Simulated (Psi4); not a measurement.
**C2HCl3 (trichloroethylene): M06-L/6-31G(d) (spherical functions)**

Aim: the vertical ionisation energy of C2HCl3 (trichloroethylene) at M06-L/6-31G* (spherical functions), from 2 runs. 

Program for the calculation: Psi4 1.11.

### Step 1. Starting point

C2HCl3 has 6 atoms, charge 0, and is taken as a singlet. SMILES: `ClC=C(Cl)Cl`. Geometry: relaxed at PBE0-D4/def2-TZVP.

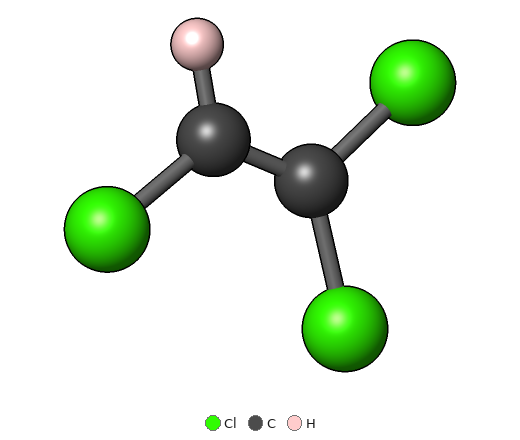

The structure, seen from a chosen angle (chlorine green, carbon dark grey, hydrogen pink).

### Step 2. Energy and gradient at M06-L/6-31G(d) (spherical functions)

run.py

```python
import psi4

psi4.set_memory(2200000000)
psi4.set_num_threads(1)
psi4.core.set_output_file('psi4.out', False)

geom = psi4.geometry("""
Cl    -0.16261093    -3.49695709     2.02516280
C      0.50476475    -0.46918120     1.17406794
C     -0.31851334     0.60261476    -0.94280326
Cl    -2.16029711    -0.88567684    -3.11904966
Cl     0.46534506     3.67064182    -1.62010000
H      1.67131158     0.57857745     2.48272218
units bohr
symmetry c1
no_reorient
no_com
""")

options = {'basis': '6-31G*', 'puream': True, 'e_convergence': 1e-09, 'd_convergence': 1e-08, 'scf_type': 'pk', 'dft_radial_points': 99, 'dft_spherical_points': 590}
psi4.set_options(options)

result, w = psi4.gradient("m06-l", return_wfn=True)
psi4.oeprop(w, "MULLIKEN_CHARGES", "WIBERG_LOWDIN_INDICES", "QUADRUPOLE", title="M06-L")
print('gradient / Eh bohr^-1')
print(result.np.round(6))
print(f'energy = {w.energy():.10f} Eh')
for k, v in sorted(psi4.core.scalar_variables().items()):
    print(f'{k:45s} {v:18.10f}')
```

Command:

```sh
$ python run.py
```

psi4.out:

```text
[...]
  Running in c1 symmetry.
[...]
  Nuclear repulsion =  319.881880899650184
[...]
  Multiplicity = 1
[...]
  Nalpha       = 32
  Nbeta        = 32
[...]
    Number of basis functions: 84
[...]
   @RKS iter   1: -1457.16240188800862    2.01218e-01   5.76585e-03 ADIIS/DIIS
[...]
   @RKS iter  12: -1457.29207658829273   -6.13909e-12   5.71700e-09 DIIS
[...]
    Orbital Energies [Eh]
    ---------------------
    Doubly Occupied:
       1A   -101.205028     2A   -101.204655     3A   -101.198937
       4A    -10.189158     5A    -10.139905     6A     -9.438379
       7A     -9.437976     8A     -9.432087     9A     -7.149149
      10A     -7.148694    11A     -7.142565    12A     -7.136985
      13A     -7.136821    14A     -7.136802    15A     -7.136206
      16A     -7.131129    17A     -7.130360    18A     -0.914821
      19A     -0.855065    20A     -0.823688    21A     -0.706551
      22A     -0.552169    23A     -0.485526    24A     -0.467434
      25A     -0.407230    26A     -0.406652    27A     -0.341636
      28A     -0.329431    29A     -0.318368    30A     -0.309760
      31A     -0.296024    32A     -0.233364
[...]
  @RKS Final Energy: -1457.29207658829273
   => Energetics <=
    Nuclear Repulsion Energy =            319.8818808996501843
    One-Electron Energy =               -2645.9305595397959223
    Two-Electron Energy =                 964.7765255597412306
    DFT Exchange-Correlation Energy =     -96.0199235078882793
    Empirical Dispersion Energy =           0.0000000000000000
    VV10 Nonlocal Energy =                  0.0000000000000000
    Total Energy =                      -1457.2920765882927299
[...]
  -Total Gradient:
     Atom            X                  Y                   Z
    ------   -----------------  -----------------  -----------------
       1        0.000846790070     0.004982709256    -0.001825714551
       2       -0.003751894523     0.001902453515    -0.007681605683
       3        0.002335244409    -0.002980859012     0.005966776277
       4        0.004135771010     0.003635719811     0.004687838148
       5       -0.001919597152    -0.006436376801     0.000954817113
       6       -0.001577867050    -0.001021933550    -0.002038684994
[...]
 Multipole Moments:
 ------------------------------------------------------------------------------------
     Multipole            Electronic (a.u.)      Nuclear  (a.u.)        Total (a.u.)
 ------------------------------------------------------------------------------------
 L = 1.  Multiply by 2.5417464519 to convert [e a0] to [Debye]
 Dipole X            :         28.9928539          -28.7897506            0.2031032
 Dipole Y            :         10.8901195          -10.7246871            0.1654324
 Dipole Z            :         42.5064905          -42.2674664            0.2390242
 Magnitude           :                                                    0.3546144
 L = 2.  Multiply by 1.3450342976 to convert [e a0^2] to [Debye ang]
 Quadrupole XX       :       -124.4403376           88.3985346          -36.0418030
 Quadrupole XY       :        -68.9932267           69.6258026            0.6325758
[...]
  Mulliken Charges: (a.u.)
   Center  Symbol    Alpha    Beta     Spin     Total
       1    CL     8.47664  8.47664  0.00000  0.04672
       2     C     3.13612  3.13612  0.00000 -0.27224
       3     C     3.08823  3.08823  0.00000 -0.17646
       4    CL     8.45760  8.45760  0.00000  0.08480
       5    CL     8.46785  8.46785  0.00000  0.06430
       6     H     0.37356  0.37356  0.00000  0.25289
   Total alpha = 32.00000, Total beta = 32.00000, Total charge =  0.00000
  Wiberg Bond Indices using Orthogonal Lowdin Orbitals:
[...]
```

The script printed:

```text
gradient / Eh bohr^-1
[[ 0.000847  0.004983 -0.001826]
 [-0.003752  0.001902 -0.007682]
 [ 0.002335 -0.002981  0.005967]
 [ 0.004136  0.003636  0.004688]
 [-0.00192  -0.006436  0.000955]
 [-0.001578 -0.001022 -0.002039]]
energy = -1457.2920765883 Eh
CURRENT ENERGY                                  -1457.2920765883
CURRENT REFERENCE ENERGY                        -1457.2920765883
DD SOLVATION ENERGY                                 0.0000000000
DFT FUNCTIONAL TOTAL ENERGY                     -1457.2920765883
DFT TOTAL ENERGY                                -1457.2920765883
DFT VV10 ENERGY                                     0.0000000000
DFT XC ENERGY                                     -96.0199235079
GRID ELECTRONS ALPHA                               31.9999999854
GRID ELECTRONS BETA                                31.9999999854
GRID ELECTRONS TOTAL                               63.9999999708
NUCLEAR REPULSION ENERGY                          319.8818808997
ONE-ELECTRON ENERGY                             -2645.9305595398
PCM POLARIZATION ENERGY                             0.0000000000
PE ENERGY                                           0.0000000000
SCF ITERATION ENERGY                            -1457.2920765883
SCF ITERATIONS                                     12.0000000000
SCF TOTAL ENERGY                                -1457.2920765883
TWO-ELECTRON ENERGY                               964.7765255597
XC GRID RADIAL POINTS                              99.0000000000
XC GRID SPHERICAL POINTS                          590.0000000000
XC GRID TOTAL POINTS                           319871.0000000000
```

Wall time 18 s (1 thread of AMD EPYC 9R45 (Zen 5), shared host); peak memory 1.1 GiB.

### Step 3. The doublet cation, same level

input.dat

```
memory 2200 MB

molecule {
  1 2
  Cl    -0.086050    -1.850510     1.071670
  C      0.267110    -0.248280     0.621290
  C     -0.168550     0.318890    -0.498910
  Cl    -1.143180    -0.468680    -1.650530
  Cl     0.246250     1.942420    -0.857320
  H      0.884420     0.306170     1.313800
  symmetry c1
}

set {
  basis                6-31G*
  reference            uks
  puream               true
  e_convergence        1e-09
  d_convergence        1e-08
  scf_type             pk
  dft_radial_points    99
  dft_spherical_points 590
  maxiter              100
}

result, w = gradient("m06-l", return_wfn=True)
print_variables()
```

Command:

```sh
$ psi4 -i input.dat -o output.dat -n 1
```

output.dat, cut to the lines that bear on the results:

```text
[...]
  Running in c1 symmetry.
[...]
  Nuclear repulsion =  319.881880798963266
[...]
  Multiplicity = 2
[...]
  Nalpha       = 32
  Nbeta        = 31
[...]
    Number of basis functions: 84
[...]
   @UKS iter   1: -1456.87962845278344    4.83992e-01   4.32054e-03 ADIIS/DIIS
[...]
   @UKS iter  15: -1456.95059928894079   -4.54747e-13   3.04047e-09 DIIS
[...]
   @S^2 Observed:                7.519054859E-01
[...]
  @UKS Final Energy: -1456.95059928894079
   => Energetics <=
    Nuclear Repulsion Energy =            319.8818807989632660
    One-Electron Energy =               -2631.1264627452360401
    Two-Electron Energy =                 949.9569452601044759
    DFT Exchange-Correlation Energy =     -95.6629626027725521
    Empirical Dispersion Energy =           0.0000000000000000
    VV10 Nonlocal Energy =                  0.0000000000000000
    Total Energy =                      -1456.9505992889407935
[...]
 Multipole Moments:
 ------------------------------------------------------------------------------------
     Multipole            Electronic (a.u.)      Nuclear  (a.u.)        Total (a.u.)
 ------------------------------------------------------------------------------------
 L = 1.  Multiply by 2.5417464519 to convert [e a0] to [Debye]
 Dipole X            :         -0.9190824            1.2792536            0.3601713
 Dipole Y            :         -0.3672690            0.4645847            0.0973157
 Dipole Z            :         -1.3329506            1.8860095            0.5530590
 Magnitude           :                                                    0.6671341
[...]
  -Total Gradient:
     Atom            X                  Y                   Z
    ------   -----------------  -----------------  -----------------
       1       -0.005210247926    -0.023893299059     0.006814586111
       2       -0.016383379599     0.053823782744    -0.063531714975
       3        0.032868668322    -0.041254176189     0.083501468671
       4       -0.009133957946    -0.004326512533    -0.012806657794
       5        0.001775678338     0.018058476285    -0.008848271701
       6       -0.003854223101    -0.002330446464    -0.005073503038
[...]
```

It took 31 s on 1 thread of AMD EPYC 9R45 (Zen 5), shared host; peak memory 1.1 GiB.

### Step 4. Summary of results

At M06-L/6-31G* (spherical functions):

| quantity | value |
| --- | --- |
| singlet C2HCl3: total energy | -1457.29208 Eh |
| singlet C2HCl3: dipole moment | 0.90 D |
| singlet C2HCl3: HOMO energy | -6.35 eV |
| singlet C2HCl3: LUMO energy | -1.39 eV |
| singlet C2HCl3: HOMO–LUMO gap | 4.96 eV |
| singlet C2HCl3: largest force on an atom | 0.450 eV/Å |
| doublet cation: total energy | -1456.95060 Eh |
| doublet cation: HOMO energy (highest over α and β) | -13.04 eV |
| doublet cation: LUMO energy (lowest over α and β) | -12.22 eV |
| doublet cation: ⟨S²⟩ | 0.752 |
| doublet cation: largest force on an atom | 5.079 eV/Å |
| vertical ionisation energy (to the doublet cation) | 9.292 eV |

Removing an electron at fixed nuclei costs 9.29 eV (214 kcal/mol). The largest force (singlet C2HCl3) is 0.45 eV/Å: the shape isn't a stationary point for this species at this level. −ε(HOMO) before ionisation, 6.35 eV, is 2.94 eV below this ionisation energy.
